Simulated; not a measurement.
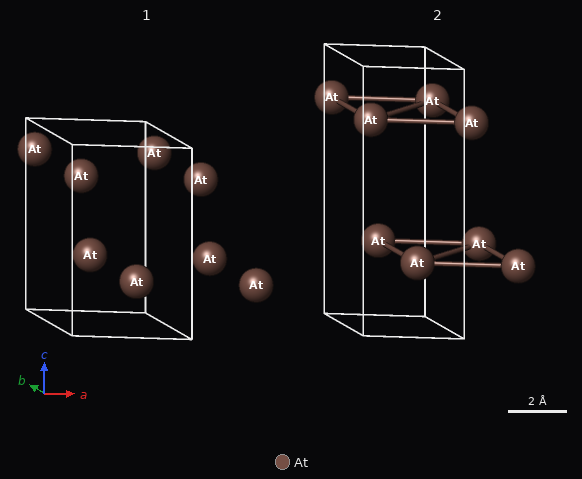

Two geometries of solid At (built on the hcp type) (coarse preliminary run), drawn at one scale. One is the start of a relaxation, the other its converged end. Style: ball-and-stick. Shown: the cell of the calculation, repeated 2 × 2 × 1 with one cell outlined, slightly off an axis.

These are results of DFT PBE, scalar-relativistic, plane waves, PAW, not measurements. Set-up: plane-wave cutoff 600 eV; k-point mesh 6 × 6 × 4; occupations gaussian; smearing width 0.05 eV; no spin polarisation; cell relaxed at fixed volume; force threshold 0.01 eV/Å; at most 40 steps.

> Which one is relaxed?

Structure 2 is the relaxed one. Case: volume 51.875 Å^3/atom. The atoms keep their places relative to the cell (all moves are under 0.005 Å). The drawn cell changes at constant volume: a = b 4.186 → 3.527 Å (−15.7 %), c 6.837 → 9.631 Å (+40.9 %). Some distances before and after: At–At 4.186 → 3.527 Å. The space group stays P6_3/mmc (No. 194). The energy falls by 342 meV per atom in 15 accepted moves (19 points after the start). All forces vanish by symmetry, so only the cell relaxes. The pressure goes from −2.88 to −0.03 GPa. The line search rejected the trial step at point 8 of the run, counted from 0. The SCF was repeated 3 times at an unchanged geometry on a basis and grid sized afresh for the cell, which shifted the energy by 70.3 meV per atom at most. The run took roughly 2.3 core-minutes on a shared host.

Limits of the set-up: the cutoff lies below the recommended one.
